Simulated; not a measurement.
Single-point calculation of B3F2

- system: B3F2 (P-3m1, 5 atoms in the cell)
- method: DFT PBE, scalar-relativistic, plane waves, PAW, spin-polarised

The structure was built on a prototype by a generator; it need not be a known phase. It belongs to a series of runs on one base structure; here: anti-A-type sesquioxide type (P-3m1, No. 164). Figures and captions count atoms from 1; the log counts them from 0 in places.

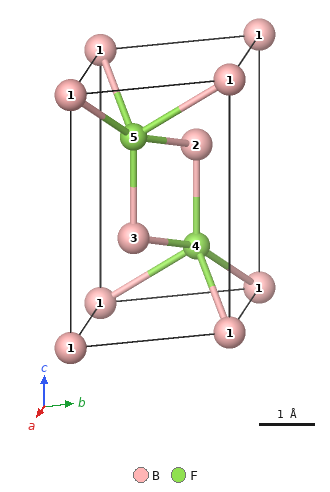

*The input geometry (ball-and-stick view of the cell of the calculation, seen slightly off an axis; atoms are numbered from 1 in the order of the input).*

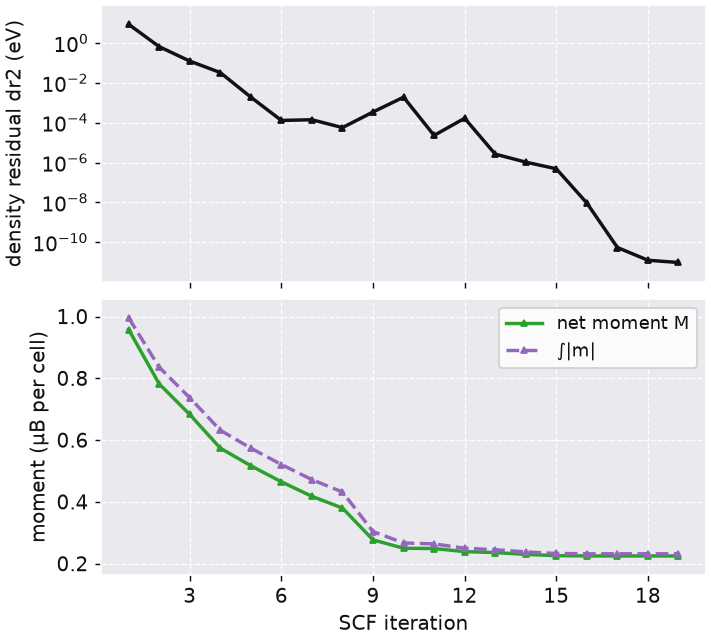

*Convergence of the self-consistent field: density residual dr2 and magnetic moment against the SCF iteration.*

The residual falls unevenly and jumps up by a factor of two or more 3 times on the way down. The net moment goes from 1.0 to 0.2 μB per cell.

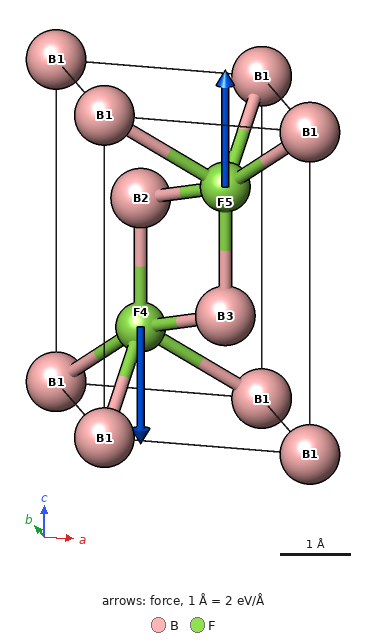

*Forces on the atoms as blue arrows (ball-and-stick view of the cell of the calculation, seen slightly off an axis; atoms are numbered from 1 in the order of the input); the smallest are left out.*

The largest act on F4, F5 (3.52 eV/Å). The geometry is not a stationary point of this energy.

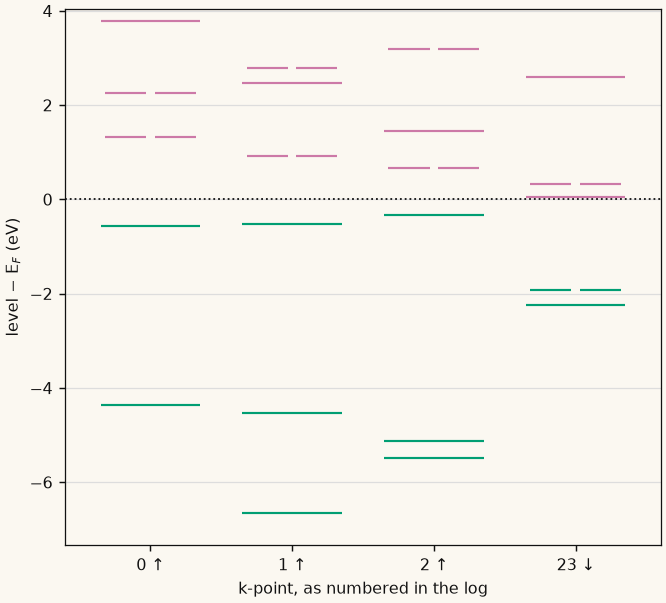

*Kohn–Sham levels near the Fermi level (dotted) at the few k-points that the log prints; levels within 0.02 eV of each other stand side by side.*

The system is metallic on the full mesh.

The input that produced these results follows, with the program's output.

**Input**
```yaml
crystal:
  lattice:
    - [3.0897276425, 0.0, 0.0]
    - [-1.5448638212, 2.6757826292, 0.0]
    - [0.0, 0.0, 4.807114327]
  atoms:
    - { symbol: B, position: [0.0, 0.0, 0.0] }
    - { symbol: B, position: [0.3333333333, 0.6666666667, 0.645] }
    - { symbol: B, position: [0.6666666667, 0.3333333333, 0.355] }
    - { symbol: F, position: [0.3333333333, 0.6666666667, 0.245], spin: 1.0 }
    - { symbol: F, position: [0.6666666667, 0.3333333333, 0.755], spin: 1.0 }
basis:
  ecutwfc: 420
kpoints:
  mp_grid: { grid: [6, 6, 4] }
hamiltonian:
  xc: pbe
scf:
  occupations: { method: gaussian, width: 0.1 }
  lower_state_search: "off"
output:
  forces: true
  stress: true
  eigenvalues: true
  populations: true
magnetization:
  spin_polarized: true
```

Launched with:
```bash
dft run input.yaml --threads 1 --pin off --max-ram 2560MiB --backend cpu --events-out ev --progress --plain --runs-dir out
```

**Output**
```
Engine: dft, aarch64-unknown-linux-gnu
Pseudopotentials: kind: paw
Pseudopotential: B, paw, valence charge 3, recommended cutoff 420 eV (normal), B.paw
Pseudopotential: F, paw, valence charge 7, recommended cutoff 420 eV (normal), F.paw
Functional definition: PBE
  parameter kappa = 0.804
  parameter beta = 0.06672455060314922
  exchange = pbe_x(kappa = kappa, mu = beta*pi^2/3)
  correlation = pbe_c(beta = beta)
Crystal: 5 atoms, lattice volume = 39.743 Å³
Basis set: ecut = 420 eV, 761 PW (Γ), exchange–correlation on 48×48×72 points (8 copies of the dense FFT grid, shifted against one another)
Bands: 18, of which v1, the nominal top of the filled ones, is band 12 counted from 1 (11 counted from 0)
Symmetry: 12 space group operations
Space group: P-3m1 (ITA 164), of the structure as read, at distance tolerance 3.4e-5 Å
Magnetic group: BNS 164.85 (UNI 1315), of the structure as read, at distance tolerance 3.4e-5 Å
k-points: 24 of 144
Non-local potential: B, projectors of the file, l = 0: 2, l = 1: 2, l = 2: 1
Non-local potential: F, projectors of the file, l = 0: 2, l = 1: 2, l = 2: 1
PAW form: soft (Blöchl's): semilocal exchange-correlation on the pseudo side does not see the compensation charge
PAW one-centre angular grid: B, 110 points (default); XC on 64 Gauss nodes
PAW one-centre angular grid: F, 110 points (default); XC on 64 Gauss nodes
Initial density: superposition of atomic densities (chi_scale 0.1, normalization cell, long waves kept (reshape's long-wave potential 0.11 eV rms))
Starting moments: Σ|m| = 2 μB on 2 of 5 sites
Initial wavefunctions: pseudopotential atomic-orbital guess
Functional: x = pbe(κ = 0.804, μ = 0.2195149727645171), c = pbe(β = 0.06672455060314922)
SCF iter   1: F=—  HF=-2067.729797 eV  |F-HF|=—  |Δ(HF+E_count)|=         —  Δρ=1.23e-1 (↑1.23e-1 ↓3.72e-2)  dr2=8.67e0  dr2_m=8.61e-1  M=0.958 μB ∫|m|=0.996 μB  β_m=0.30  ethr=3.10e-3  ⟨swp⟩=5.0  Hψ=3791  notcnv=0
preconditioner: auto → none  [metal: Δε(μ)=0.029 eV  Ē_g=12.777 eV  σ=0.100 eV  W_gap=0.16  n_scr=8 (ndim 8)  ℏωp=28.2 eV  f_vac=0.000  D(μ)=2.16/eV (n_scr^D=22)  sad-step TF]
SCF iter   2: F=—  HF=-2066.248676 eV  |F-HF|=—  |Δ(HF+E_count)|=    1.48e0  Δρ=5.37e-2 (↑5.37e-2 ↓3.84e-2)  dr2=6.55e-1  dr2_m=6.49e-1  M=0.782 μB ∫|m|=0.836 μB  β_m=0.30  ethr=3.10e-3  ⟨swp⟩=2.0  Hψ=2046  notcnv=0  defer=67
SCF iter   3: F=—  HF=-2066.245794 eV  |F-HF|=—  |Δ(HF+E_count)|=   2.88e-3  Δρ=4.08e-2 (↑3.33e-2 ↓4.08e-2)  dr2=1.24e-1  dr2_m=4.39e-1  M=0.683 μB ∫|m|=0.737 μB  β_m=0.30  ethr=2.85e-3  ⟨swp⟩=2.1  Hψ=1334  notcnv=0  defer=65
SCF iter   4: F=—  HF=-2066.304689 eV  |F-HF|=—  |Δ(HF+E_count)|=   5.89e-2  Δρ=3.20e-2 (↑2.64e-2 ↓3.20e-2)  dr2=3.29e-2  dr2_m=2.98e-1  M=0.574 μB ∫|m|=0.632 μB  β_m=0.30  ethr=5.39e-4  ⟨swp⟩=2.6  Hψ=1265  notcnv=0  defer=65
SCF iter   5: F=—  HF=-2066.349078 eV  |F-HF|=—  |Δ(HF+E_count)|=   4.44e-2  Δρ=2.34e-2 (↑2.22e-2 ↓2.34e-2)  dr2=1.92e-3  dr2_m=1.89e-1  M=0.517 μB ∫|m|=0.574 μB  β_m=0.30  ethr=1.43e-4  ⟨swp⟩=2.6  Hψ=1391  notcnv=0  defer=65
SCF iter   6: F=—  HF=-2066.377344 eV  |F-HF|=—  |Δ(HF+E_count)|=   2.83e-2  Δρ=1.82e-2 (↑1.82e-2 ↓1.82e-2)  dr2=1.30e-4  dr2_m=1.21e-1  M=0.465 μB ∫|m|=0.521 μB  β_m=0.30  ethr=8.35e-6  ⟨swp⟩=2.1  Hψ=1387  notcnv=0  defer=63
SCF iter   7: F=—  HF=-2066.394824 eV  |F-HF|=—  |Δ(HF+E_count)|=   1.75e-2  Δρ=1.50e-2 (↑1.45e-2 ↓1.50e-2)  dr2=1.41e-4  dr2_m=7.93e-2  M=0.418 μB ∫|m|=0.472 μB  β_m=0.30  ethr=5.67e-7  ⟨swp⟩=2.0  Hψ=1417  notcnv=0  defer=63
Mixer restart at iter 7: flushing history
spin-set hold released at iteration 7 (site moments contracting): the magnetisation degrees of freedom join the quasi-Newton model from the next iteration; the mixer history was flushed
SCF iter   8: F=—  HF=-2066.405904 eV  |F-HF|=—  |Δ(HF+E_count)|=   1.11e-2  Δρ=1.20e-2 (↑1.19e-2 ↓1.20e-2)  dr2=5.68e-5  dr2_m=5.20e-2  M=0.380 μB ∫|m|=0.432 μB  β_m=0.51  ethr=5.67e-7  ⟨swp⟩=2.0  Hψ=1384  notcnv=0  defer=63
SCF iter   9: F=—  HF=-2066.425687 eV  |F-HF|=—  |Δ(HF+E_count)|=   1.98e-2  Δρ=2.90e-3 (↑2.05e-3 ↓2.90e-3)  dr2=3.44e-4  dr2_m=2.22e-3  M=0.277 μB ∫|m|=0.304 μB  β_m=0.66  ethr=2.47e-7  ⟨swp⟩=3.2  Hψ=1851  notcnv=0  defer=62
SCF iter  10: F=—  HF=-2066.427104 eV  |F-HF|=—  |Δ(HF+E_count)|=   1.42e-3  Δρ=1.19e-3 (↑1.19e-3 ↓9.87e-4)  dr2=1.91e-3  dr2_m=7.37e-5  M=0.250 μB ∫|m|=0.267 μB  β_m=0.50  ethr=2.47e-7  ⟨swp⟩=2.6  Hψ=1574  notcnv=0  defer=62
SCF iter  11: F=—  HF=-2066.426764 eV  |F-HF|=—  |Δ(HF+E_count)|=   3.40e-4  Δρ=4.70e-4 (↑3.98e-4 ↓4.70e-4)  dr2=2.30e-5  dr2_m=6.66e-5  M=0.249 μB ∫|m|=0.264 μB  β_m=0.75  ethr=2.47e-7  ⟨swp⟩=2.0  Hψ=1390  notcnv=0  defer=62
SCF iter  12: F=—  HF=-2066.426946 eV  |F-HF|=—  |Δ(HF+E_count)|=   1.82e-4  Δρ=4.35e-4 (↑2.86e-4 ↓4.35e-4)  dr2=1.67e-4  dr2_m=1.48e-5  M=0.239 μB ∫|m|=0.250 μB  β_m=0.75  ethr=1.00e-7  ⟨swp⟩=2.1  Hψ=1371  notcnv=0  defer=62
SCF iter  13: F=—  HF=-2066.426930 eV  |F-HF|=—  |Δ(HF+E_count)|=   1.60e-5  Δρ=1.50e-4 (↑1.44e-4 ↓1.50e-4)  dr2=2.65e-6  dr2_m=7.58e-6  M=0.236 μB ∫|m|=0.245 μB  β_m=0.88  ethr=1.00e-7  ⟨swp⟩=2.0  Hψ=1309  notcnv=0  defer=62
SCF iter  14: F=—  HF=-2066.426948 eV  |F-HF|=—  |Δ(HF+E_count)|=   1.81e-5  Δρ=7.48e-5 (↑5.12e-5 ↓7.48e-5)  dr2=1.05e-6  dr2_m=1.34e-6  M=0.230 μB ∫|m|=0.238 μB  β_m=0.94  ethr=1.15e-8  ⟨swp⟩=2.0  Hψ=1360  notcnv=0  defer=62
SCF iter  15: F=—  HF=-2066.426953 eV  |F-HF|=—  |Δ(HF+E_count)|=   4.65e-6  Δρ=2.05e-5 (↑2.05e-5 ↓1.79e-5)  dr2=4.86e-7  dr2_m=4.67e-8  M=0.226 μB ∫|m|=0.233 μB  β_m=0.87  ethr=4.57e-9  ⟨swp⟩=2.1  Hψ=1366  notcnv=0  defer=62
iter 16 did not close the SCF: its close was put off for a magnetic moment that had not settled (scf_convergence_deferred on its scf_iter line)
SCF iter  16: F=-2066.426953 eV  HF=-2066.426953 eV  |F-HF|=1.39e-10  |Δ(HF+E_count)|=   3.41e-9  Δρ=4.53e-6 (↑4.40e-6 ↓4.53e-6)  dr2=9.32e-9  dr2_m=4.77e-9  M=0.225 μB ∫|m|=0.232 μB  β_m=0.86  ethr=4.35e-10  ⟨swp⟩=7.1  Hψ=3778  notcnv=0
iter 17 did not close the SCF: its close was put off for a magnetic moment that had not settled (scf_convergence_deferred on its scf_iter line)
SCF iter  17: F=-2066.426953 eV  HF=-2066.426953 eV  |F-HF|=7.98e-10  |Δ(HF+E_count)|=   5.19e-9  Δρ=1.32e-6 (↑1.32e-6 ↓1.27e-6)  dr2=5.45e-11  dr2_m=5.86e-10  M=0.225 μB ∫|m|=0.232 μB  β_m=0.93  ethr=4.05e-11  ⟨swp⟩=1.0  Hψ=2305  notcnv=0
iter 18 did not close the SCF: its close was put off for a magnetic moment that had not settled (scf_convergence_deferred on its scf_iter line)
SCF iter  18: F=-2066.426953 eV  HF=-2066.426953 eV  |F-HF|=5.78e-11  |Δ(HF+E_count)|=   1.08e-9  Δρ=3.68e-7 (↑3.23e-7 ↓3.68e-7)  dr2=1.25e-11  dr2_m=3.80e-11  M=0.225 μB ∫|m|=0.232 μB  β_m=0.96  ethr=1.00e-12  ⟨swp⟩=1.0  Hψ=2414  notcnv=0
SCF iter  19: F=-2066.426953 eV  HF=-2066.426953 eV  |F-HF|=4.55e-12  |Δ(HF+E_count)|=  1.34e-10  Δρ=1.20e-7 (↑7.79e-8 ↓1.20e-7)  dr2=9.63e-12  dr2_m=1.83e-12  M=0.225 μB ∫|m|=0.232 μB  ethr=1.00e-12  ⟨swp⟩=1.0  Hψ=2277  notcnv=0
SCF 1 converged in 19 iterations: F = -2066.426953 eV  dr2 = 9.63e-12
  greatest PAW one-centre occupation: 0.961 electrons in one spin orbital (limit 2), on the F atom at site 4 (counted from 0), in its partial waves of l = 0
SCF converged after 19 iterations
Magnetization: 0.2253 μB (11.6126 up, 11.3874 down)
Absolute magnetization: 0.2324 μB (∫|ρ↑−ρ↓|, with the PAW one-centre terms)
Spin contamination: 0.0007 ħ² per cell (⟨S²⟩ above its minimum at these occupations)
Per-site moments (μB) at R_I (Å): [(-0.00219623081233883, 0.8817487887683303), (0.03652436817749443, 0.7674883681176737), (0.036524368177494396, 0.7674883681176737), (0.04234819719915704, 0.7674883681176737), (0.04234819719915716, 0.7674883681176737)]
Free energy (F): -2066.426953 eV
Harris-Foulkes:  -2066.426953 eV  (|F-HF|=4.55e-12)
Internal energy: -2066.410186 eV  (E = F + TS)
E sigma→0 (E₀):  -2066.418569 eV
Entropy (-TS):   -0.016766 eV (-3.353 meV/atom)
Fermi energy:    9.929328 eV
--- Per-component energies (eV) ---
  E_band       = -22.231074
  E_kinetic    = 539.169793
  E_local      = -1173.356139  (includes V_loc(G=0)·N_el)
  E_nonlocal   = 196.844397
  E_hartree    = 433.049026
  E_xc         = -250.797631
  E_vxc        = -312.576639  (∫ρ·V_xc dr)
  E_paw        = -635.114140  (= ΣΔE_a)
  E_vpaw       = -138.414435  (= ΣTr[D̂ρ^β])
  E_aug_tail   = 0.003981  (compensation charges beyond the density's cutoff)
  E_ewald      = -1176.209473
  E_smearing   = -0.016766  (= −TS)
  E_closure    = 0.000000  (closes the sum)
  Σ components = -2066.426953   (vs F -2066.426953, Δ=0.00e0)
--- Forces (eV/Å), atoms counted from 1 ---
  atom   1  B     -0.00000000    -0.00000000     0.00000000
  atom   2  B      0.00000000     0.00000000     0.00103692
  atom   3  B     -0.00000000    -0.00000000    -0.00103692
  atom   4  F      0.00000000     0.00000000    -3.51847911
  atom   5  F     -0.00000000    -0.00000000     3.51847911
  max |Σ_I F_I| component: 4.44e-16 eV/Å
--- Stress (GPa, compression-positive) ---
       64.000039       0.000000       0.000000
       -0.000000      64.000039      -0.000000
        0.000000      -0.000000      69.830699
  P = ⅓ Tr σ = 65.9436 GPa (659.436 kbar)
--- Band table (eV; the first three rows and the last of 48) ---
  k-point 0 ↑: bands = ["-18.2251", "-17.5472", "-2.7982", "0.7611", "0.7611", "1.3113", "1.3113", "1.5692", "1.8252", "5.5625", "9.3652", "11.2618", "11.2618", "12.1843", "12.1843", "13.7046", "14.8338", "15.6550"]
  k-point 1 ↑: bands = ["-18.1346", "-17.6529", "-2.4681", "0.1675", "0.8071", "0.8071", "1.2717", "1.2717", "3.2704", "5.3908", "9.4074", "10.8499", "10.8499", "12.3947", "12.7168", "12.7168", "15.3900", "15.3900"]
  k-point 2 ↑: bands = ["-17.9399", "-17.8625", "-1.9022", "-0.7876", "0.8638", "0.8638", "1.2221", "1.2221", "4.4463", "4.7980", "9.5920", "10.5961", "10.5961", "11.3859", "13.1150", "13.1150", "15.1231", "15.1231"]
  k-point 23 ↓: bands = ["-17.4096", "-17.4096", "-2.0804", "-2.0804", "-1.3734", "-1.2885", "1.0998", "1.0998", "7.6862", "8.0055", "8.0055", "9.9715", "10.2542", "10.2542", "12.5180", "14.9024", "14.9024", "15.3243"]
--- Löwdin populations: 5 sites ---
  site symbol       q [e]    m [muB]
     0      B      2.9740    -0.0041
     1      B      2.8597     0.0773
     2      B      2.8597     0.0773
     3      F      7.0980     0.0356
     4      F      7.0980     0.0356
  spilling = 0.004808 (of n_electrons = 23.000000)
```

**File populations.tsv**
```
# site	symbol	l	j	q_up	q_dn
# orbitals = lowdin
# n_electrons = 23.000000
# spilling = 0.004808
0	B	0_2S	-	0.808452	0.803040
0	B	1_2P	-	0.676487	0.686026
1	B	0_2S	-	0.639090	0.591829
1	B	1_2P	-	0.829425	0.799370
2	B	0_2S	-	0.639090	0.591829
2	B	1_2P	-	0.829425	0.799370
3	F	0_2S	-	0.973312	0.972961
3	F	1_2P	-	2.593474	2.558245
4	F	0_2S	-	0.973312	0.972961
4	F	1_2P	-	2.593474	2.558245
```

**Key numbers**

```json
{"quantity": "outcome", "value": "converged"}
{"quantity": "space group (tolerance 0.01 Å)", "value": "P-3m1 (164)"}
{"quantity": "electrons treated", "value": "23"}
{"quantity": "free energy", "value": "−2066.4270 eV"}
{"quantity": "Fermi energy", "value": "9.929 eV"}
{"quantity": "gap on the k-point mesh", "value": "none (metallic)"}
{"quantity": "net moment of the cell", "value": "0.23 μB"}
{"quantity": "integrated absolute moment", "value": "0.23 μB"}
{"quantity": "pressure", "value": "65.94 GPa"}
{"quantity": "largest force (length of the vector)", "value": "3.518 eV/Å"}
{"quantity": "hardware", "value": "1 thread of Arm Neoverse V1, 24 GiB of memory available, shared host"}
{"quantity": "wall time", "value": "4.7 s"}
{"quantity": "peak memory", "value": "0.28 GiB"}
```

The cell is under a pressure of 66 GPa at this level, so it is not at its equilibrium volume.
